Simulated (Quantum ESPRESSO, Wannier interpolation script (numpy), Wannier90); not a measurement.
# Spin Hall response of honeycomb sheet of SnPb, part 2 of 3

Wanted: a Wannier model of honeycomb sheet of SnPb with spin–orbit coupling and its spin Hall conductivity.

Quantum ESPRESSO and Wannier90; PBE, plane waves, spinors with spin–orbit coupling; Wannier interpolation.

So far. Step 3 (Relaxation): Over 6 geometries the lattice constant goes from 4.840 to 4.834 Å and the thickness between the outer atoms from 0.86 to 0.87 Å; the total force ends at 0.0094 eV/Å. Step 4 (SCF on spinors): The run, held to time reversal, converged; its Fermi energy lies at -0.94 eV on this program's zero.

### 8. Wannier90

Level of this step: PBE plane-wave DFT on spinors with spin-orbit coupling, PseudoDojo norm-conserving fully relativistic potentials; Wannier functions (Wannier90).

The subspace is chosen for smoothness across the zone with the frozen states kept; with no localisation steps the functions are the projections of the trial orbitals on that subspace.

Contents of w.win:

```
num_wann = 16
num_bands = 54
exclude_bands = 1-20
dis_win_max = 10.22
dis_froz_max = 2.28
dis_num_iter = 100
dis_conv_tol = 1e-7
dis_mix_ratio = 0.8
num_iter = 0
conv_tol = 1e-6
conv_window = 4
num_print_cycles = 50
guiding_centres = true
spinors = true
spn_formatted = true
write_u_matrices = true
begin projections
f=0.333333,0.666667,0.532114:s;p
f=0.666667,0.333333,0.467886:s;p
end projections
begin unit_cell_cart
ang
 4.83378872 0.00000000 0.00000000
 -2.41689436 4.18618383 0.00000000
 0.00000000 0.00000000 13.60000000
end unit_cell_cart
begin atoms_frac
Sn 0.33333333 0.66666667 0.53211437
Pb 0.66666667 0.33333333 0.46788563
end atoms_frac
mp_grid = 4 4 1
begin kpoints
 0.0000000000 0.0000000000 0.0000000000
 0.0000000000 0.2500000000 0.0000000000
 0.0000000000 0.5000000000 0.0000000000
 ... (the rest of the uniform mesh)
end kpoints
```

Command:

```console
$ OMP_NUM_THREADS=1 mpirun -n 4 wannier90.x w > wannier90.out
```

What it wrote:

```text
[excerpt: banners, tables of k-points and intermediate centres left out]
                                    SYSTEM
                                    ------
                              Lattice Vectors (Ang)
                    a_1     4.833789   0.000000   0.000000
                    a_2    -2.416894   4.186184   0.000000
                    a_3     0.000000   0.000000  13.600000
                   Unit Cell Volume:     275.19774  (Ang^3)
                        Reciprocal-Space Vectors (Ang^-1)
                    b_1     1.299847   0.750467  -0.000000
                    b_2     0.000000   1.500934   0.000000
                    b_3     0.000000  -0.000000   0.461999
 *----------------------------------------------------------------------------*
 |   Site       Fractional Coordinate          Cartesian Coordinate (Ang)     |
 +----------------------------------------------------------------------------+
 | sn   1   0.33333   0.66667   0.53211   |   -0.00000   2.79079   7.23676    |
 | pb   1   0.66667   0.33333   0.46789   |    2.41689   1.39539   6.36324    |
 *----------------------------------------------------------------------------*
                                ------------
                                K-POINT GRID
                                ------------
             Grid size =  4 x  4 x  1      Total points =   16
 *---------------------------------- MAIN ------------------------------------*
 |  Number of Wannier Functions               :                16             |
 |  Number of Objective Wannier Functions     :                16             |
 |  Number of input Bloch states              :                54             |
[... cut ...]
                   ------------------------------------------
 +---------------------------------------------------------------------+<-- DIS
 |  Iter     Omega_I(i-1)      Omega_I(i)      Delta (frac.)   |<-- DIS
 +---------------------------------------------------------------------+<-- DIS
[... further iterations ...]
             <<<      Delta < 1.000E-07  over  3 iterations     >>>
             <<< Disentanglement convergence criteria satisfied >>>
        Final Omega_I    30.81656657 (Ang^2)
 +----------------------------------------------------------------------------+
 Writing checkpoint file w.chk... done
 *------------------------------- WANNIERISE ---------------------------------*
[... further iterations ...]
 | Iter  Delta Spread     RMS Gradient      Spread (Ang^2)  |<-- CONV
 +--------------------------------------------------------------------+<-- CONV
 Initial State
      0     0.441E+02     0.0000000000       44.1191117311  <-- CONV
 Final State
  WF centre and spread    1  ( -0.000023,  2.790802,  7.208672 )     1.87894260
  WF centre and spread    2  ( -0.000023,  2.790802,  7.208672 )     1.87894260
  WF centre and spread    3  ( -0.000000,  2.790789,  7.362800 )     3.25615377
  WF centre and spread    4  ( -0.000000,  2.790789,  7.362800 )     3.25615377
  WF centre and spread    5  (  0.000022,  2.978481,  7.322665 )     2.85888374
  WF centre and spread    6  (  0.000022,  2.978481,  7.322665 )     2.85888374
  WF centre and spread    7  ( -0.000001,  2.596763,  7.322665 )     2.85895392
  WF centre and spread    8  ( -0.000001,  2.596763,  7.322665 )     2.85895392
  WF centre and spread    9  (  2.416917,  1.395382,  6.384204 )     1.71637854
  WF centre and spread   10  (  2.416917,  1.395382,  6.384204 )     1.71637854
  WF centre and spread   11  (  2.416894,  1.395395,  6.165393 )     3.49719121
  WF centre and spread   12  (  2.416894,  1.395395,  6.165393 )     3.49719121
  WF centre and spread   13  (  2.416871,  1.252748,  6.291939 )     2.99648389
  WF centre and spread   14  (  2.416871,  1.252748,  6.291939 )     2.99648389
  WF centre and spread   15  (  2.416895,  1.543503,  6.291939 )     2.99656819
  WF centre and spread   16  (  2.416895,  1.543503,  6.291939 )     2.99656819
  Sum of centres and spreads ( 19.335153, 33.487725,108.700556 )    44.11911175
         Spreads (Ang^2)       Omega I      =    30.816566573
        ================       Omega D      =     0.207310746
                               Omega OD     =    13.095234412
    Final Spread (Ang^2)       Omega Total  =    44.119111731
 Writing checkpoint file w.chk... done
 *---------------------------------------------------------------------------*
 |                               PLOTTING                                    |
 *---------------------------------------------------------------------------*
 All done: wannier90 exiting
```

Hardware: 4 MPI ranks of Arm Neoverse V2, shared host.

This step gave:

* gauge-invariant spread: 30.82 Å²
* diagonal spread: 0.2073 Å²
* off-diagonal spread: 13.10 Å²
* total spread: 44.12 Å²

### 9. Check of the interpolation

Before any sum the model is held against the path.

Contents of w.win:

```
(the same file with)
geninterp = true
```

Command:

```console
$ OMP_NUM_THREADS=1 postw90.x w > geninterp.out
```

What it wrote:

```text
[excerpt: banners, tables of k-points and intermediate centres left out]
                                    SYSTEM
                                    ------
                              Lattice Vectors (Ang)
                    a_1     4.833789   0.000000   0.000000
                    a_2    -2.416894   4.186184   0.000000
                    a_3     0.000000   0.000000  13.600000
                   Unit Cell Volume:     275.19774  (Ang^3)
                        Reciprocal-Space Vectors (Ang^-1)
                    b_1     1.299847   0.750467  -0.000000
                    b_2     0.000000   1.500934   0.000000
                    b_3     0.000000  -0.000000   0.461999
 *----------------------------------------------------------------------------*
 |   Site       Fractional Coordinate          Cartesian Coordinate (Ang)     |
 +----------------------------------------------------------------------------+
 | sn   1   0.33333   0.66667   0.53211   |   -0.00000   2.79079   7.23676    |
 | pb   1   0.66667   0.33333   0.46789   |    2.41689   1.39539   6.36324    |
 *----------------------------------------------------------------------------*
 *-------------------------------- POSTW90 -----------------------------------*
 |  Number of Wannier Functions               :                16             |
 |  Number of electrons per state             :                 1             |
 |  Scissor shift applied to conduction bands :             0.000             |
 |  Number of valence bands                   :       not defined             |
 |  Fermi energy (eV)                         :             0.000             |
 |  Output verbosity (1=low, 5=high)          :                 1             |
 |  Timing Level (1=low, 5=high)              :                 1             |
[... cut ...]
 *----------------------------------------------------------------------------*
 *----------------------------------------------------------------------------*
 *------------------------Generic Band Interpolation--------------------------*
 |  Compute Properties at given k-points      :                 T             |
 |  Calculate band gradients                  :                 F             |
 |  Write data into a single file             :                 T             |
 *----------------------------------------------------------------------------*
 *---------------------------------- K-MESH ----------------------------------*
 +----------------------------------------------------------------------------+
 |                    Distance to Nearest-Neighbour Shells                    |
 |                    ------------------------------------                    |
 |          Shell             Distance (Ang^-1)          Multiplicity         |
 |          -----             -----------------          ------------         |
 +----------------------------------------------------------------------------+
 | The b-vectors are chosen automatically                                     |
 | The following shells are used:                       1,  2                 |
 +----------------------------------------------------------------------------+
 |                        Shell   # Nearest-Neighbours                        |
 |                        -----   --------------------                        |
 |                          1               6                                 |
 |                          2               2                                 |
 +----------------------------------------------------------------------------+
 | Completeness relation is fully satisfied [Eq. (B1), PRB 56, 12847 (1997)]  |
 +----------------------------------------------------------------------------+
 |                  b_k Vectors (Ang^-1) and Weights (Ang^2)                  |
 |                  ----------------------------------------                  |
 |            No.         b_k(x)      b_k(y)      b_k(z)        w_b           |
 |            ---        --------------------------------     --------        |
 +----------------------------------------------------------------------------+
 |                           b_k Directions (Ang^-1)                          |
 |                           -----------------------                          |
 |            No.           x           y           z                         |
 |            ---        --------------------------------                     |
 +----------------------------------------------------------------------------+
 Reading restart information from file w.chk :
 written on   at 23:50:32 ... done
 *---------------------------------------------------------------------------*
 |                      Generic Band Interpolation routines                  |
 *---------------------------------------------------------------------------*
 |                                All done.                                  |
 *---------------------------------------------------------------------------*
 *===========================================================================*
 *===========================================================================*
 All done: postw90 exiting
```

Wannier model against the run's bands. The electronic bands at the labelled points (eV, zero at the Fermi level; # counts the bands kept):

```tsv
point	#3	#4	#5	#6	#7	#8	#9	#10
Γ	-0.89	-0.89	-0.21	-0.21	0.21	0.21	2.03	2.03
M	-1.58	-1.58	-1.01	-1.01	0.58	0.58	1.39	1.39
K	-2.65	-2.20	-0.42	-0.02	0.01	0.01	3.70	4.23
Γ	-0.89	-0.89	-0.21	-0.21	0.21	0.21	2.03	2.03
```

The same for DFT:

```tsv
point	#3	#4	#5	#6	#7	#8	#9	#10
Γ	-0.89	-0.89	-0.21	-0.21	0.21	0.21	2.03	2.03
M	-1.58	-1.58	-1.01	-1.01	0.58	0.58	1.39	1.39
K	-2.81	-2.38	-0.39	0.01	0.03	0.04	3.67	3.77
Γ	-0.89	-0.89	-0.21	-0.21	0.21	0.21	2.03	2.03
```

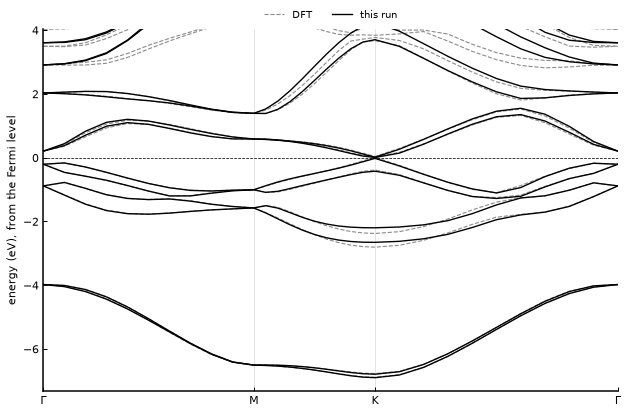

Electronic bands along the path; dashed: DFT.

Read from the output:

* miss along the path near the Fermi energy, r.m.s.: 0.0215 eV
* miss along the path near the Fermi energy, largest: 0.1181 eV

### 10. Sums over the zone

The spin Berry curvature peaks sharply where spin–orbit coupling splits states near the Fermi energy, so the sum is repeated on finer meshes, and a temperature smooths the occupation step.

A script takes Wannier90's subspace and gauge as they are, with no iterations of its own, and reads the exact spin matrices. Pairs of states closer than 0.02 eV are damped in the spin and orbital sums (the key broadening serves the optics alone). Meshes are rounded to multiples of the Wannier mesh, and the results are averaged over the point group, which imposes its zeros and equalities. The cell holds 13.6 Å along the normal, vacuum included. Logs give S/cm of that cell; tables and results give the sheet's conductance, and components with a current or field along the normal have no meaning.

Contents of berry.in:

```
seed = w
model = wannier90
reduce_mesh = true
fermi_energy = -0.93007
temperature = 100
threads = 4
meshes = 40 40 1  84 84 1  124 124 1
outer_window = -10.82 10.22
frozen_window = -10.82 2.28
broadening = 0.1
plane = -0.5 -0.5 -0.0  1 0 0  0 1 0
plane_points = 61
filled_bands = 8
```

Command:

```console
$ python berry.py berry.in
```

What it wrote:

```text
Wannier interpolation of Berry-phase quantities

 bands 54, functions 16, k-points 16 (4 4 1), neighbours 8
 states in the outer window: 42 to 50; frozen: 11 to 14
 subspace: Omega_I = 30.8166 A^2 [...]; least singular value of the projections 4.79e-01; [...]; share on the trial orbitals 0.9295
 total spread 44.1191 A^2
   n      centre (A)                     spread (A^2)
   1    0.0000    2.7908    7.2087     1.8789
   2    0.0000    2.7908    7.2087     1.8789
   3    0.0000    2.7908    7.3628     3.2562
   4    0.0000    2.7908    7.3628     3.2562
   5    0.0000    2.9785    7.3227     2.8589
   6    0.0000    2.9785    7.3227     2.8589
[...]
sums are averaged over 12 operations of the point group (6 with time reversal)
 model ready after 0 s

 anomalous Hall conductivity at the Fermi level (S/cm)
   mesh            T = 0: yz          zx          xy    |  T: yz          zx          xy       seconds   points summed
   40   40    1          0.0         0.0         0.0  |         0.0         0.0         0.0       0.3      1600
   84   84    1          0.0         0.0         0.0  |         0.0         0.0         0.0       0.2       768
  124  124    1          0.0         0.0         0.0  |         0.0         0.0         0.0       0.3      1536
 mesh 40 40 1: spin Hall z:xy x:yz y:zx     572.4       7.8      23.1; orbital    -238.6     219.3     151.5; Nernst   0.000   0.000   0.000
 mesh 84 84 1: spin Hall z:xy x:yz y:zx     642.3       7.7      27.9; orbital    -223.5     220.0     153.9; Nernst   0.000   0.000   0.000
 mesh 124 124 1: spin Hall z:xy x:yz y:zx     643.3       7.7      28.0; orbital    -225.1     219.9     154.4; Nernst   0.000   0.000   0.000
 largest part removed by the averaging on the shifted mesh 40 40 1 (noise of model and mesh): ahc 5, shc 26, ohc 95

 at the Fermi level, T = 100 K: states below 8.001, density of states 0.046 /eV a cell
[...]
plasma energies xx yy zz (eV):    0.151    0.151    0.000
[...]
spin Hall conductivity ((hbar/e) S/cm); rows current, columns field
   x         1.7        0.0        0.0
             0.0       -1.7        7.7
             0.0      -28.0        0.0
   y         0.0       -1.7       -7.7
            -1.7        0.0        0.0
            28.0        0.0        0.0
   z         0.0      643.3        0.0
          -643.3        0.0        0.0
             0.0        0.0        0.0
 orbital (atom-centred) Hall conductivity ((hbar/e) S/cm); rows current, columns field
   x       172.8        0.0        0.0
             0.0     -172.8      219.9
             0.0     -154.4        0.0
   y         0.0     -172.8     -219.9
          -172.8        0.0        0.0
           154.4        0.0        0.0
   z         0.0     -225.1        0.0
           225.1        0.0        0.0
             0.0        0.0        0.0
 Berry curvature dipole D_ab:   0.0000   0.0001   0.0000  -0.0001   0.0000   0.0000   0.0000   0.0000   0.0000

[...]
curvature map on 61 x 61 points: largest |Omega| x y z (A^2)        3.6        2.4     1029.9

 hybrid Wannier centres of the lowest 8 bands of the model
   normal  place   least direct gap (eV)   Z2
   b3      0.0          0.052                  0

 done after 2 s
```

It took 1.9 s on 4 threads; peak memory 0.1 GiB; 3.8 s of CPU time.

The model follows the run's bands within 1.71 eV of the Fermi energy to 22 meV r.m.s. and 118 meV at worst, inside the 50 and 400 meV that were set as limits.

On the meshes from coarse to fine the spin Hall component z:xy at 100 K reads 2.009, 2.255 and 2.258 (hbar/e) e²/h. The last step changes it by under 1 %.

Hybrid Wannier centre against k along the second vector; 7 of 8 lines; values in fraction of the first vector:

```tsv
k along the second vector	1	2	3	4	5	6	7
0.0	0.301	0.301	0.424	0.424	0.599	0.599	0.699
0.1	0.088	0.356	0.38	0.46	0.546	0.631	0.645
0.2	0.027	0.367	0.381	0.46	0.538	0.63	0.635
0.3	0.0350	0.350	0.39	0.456	0.546	0.619	0.646
0.4	0.184	0.234	0.431	0.442	0.575	0.584	0.765
0.5	0.219	0.219	0.444	0.444	0.571	0.571	0.771
0.6	0.184	0.234	0.431	0.442	0.575	0.584	0.765
0.7	0.0350	0.350	0.39	0.456	0.546	0.619	0.646
0.8	0.027	0.367	0.381	0.46	0.538	0.63	0.635
0.9	0.088	0.356	0.38	0.46	0.546	0.631	0.645
1.0	0.301	0.301	0.424	0.424	0.599	0.599	0.699
```

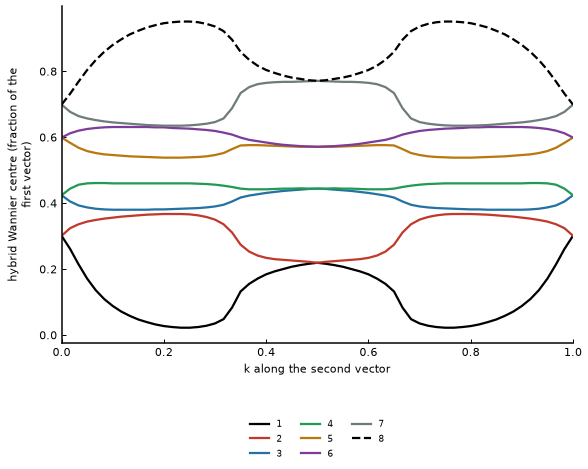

Hybrid Wannier centre against k along the second vector.

The lowest 8 bands of the model come within 52 meV of the next, too close against the model's miss for its index to be trusted.

T = 100 K, mesh [124, 124, 1]. Spin Hall conductivity, z:xy against shift of the Fermi energy, zero at the neutral filling:

```tsv
shift of the Fermi energy (eV)	spin Hall conductivity, z:xy ((hbar/e) e²/h)
-1.4	0.484
-1.2	0.0560
-1.0	0.89
-0.8	1.22
-0.6	1.58
-0.4	1.49
-0.2	1.50
0.0	2.26
0.2	0.639
0.4	-0.007
0.6	0.367
0.8	0.3
1.0	0.344
1.2	0.569
1.4	1.38
```

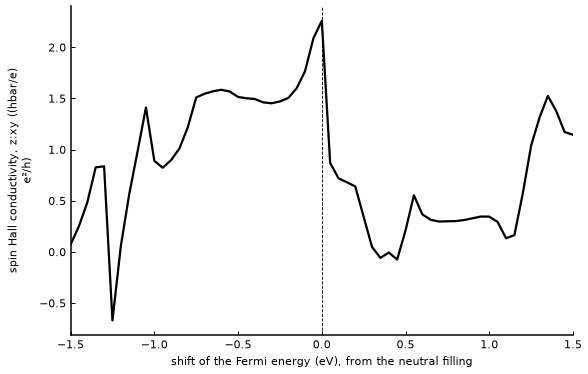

Spin Hall conductivity, z:xy against shift of the Fermi energy.

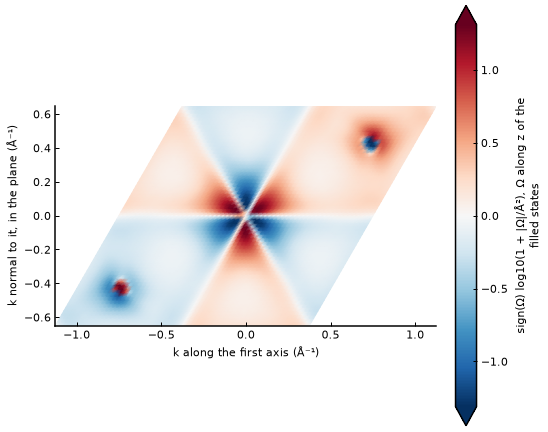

Sign(Ω) log10(1 + |Ω|/Å²), Ω along z of the filled states over k along [1.0, 0.0, 0.0] and k along [0.0, 1.0, 0.0].

[end of part 2 of 3]

[Logs and program files are shortened in this print: banners, set-up blocks, solver, clock and traceback lines can be left out without a mark of their own.]

[Logs are printed without paths, hosts, clocks, repeated set-up lines and the standing remarks that a program may print on its own settings, such as how far it seeks lower states.]

[Hosts, paths, dates, database ids (printed as entryN), source tags and the programs' standing remarks are cut or masked in the printed files.]

[Where a cell is said to come from a database of computed structures, the database is the Materials Project.]

[Lattice constants of own cells that a recipe calls measured were typed without a cited source.]

[This study's Quantum ESPRESSO runs used version 7.5.]
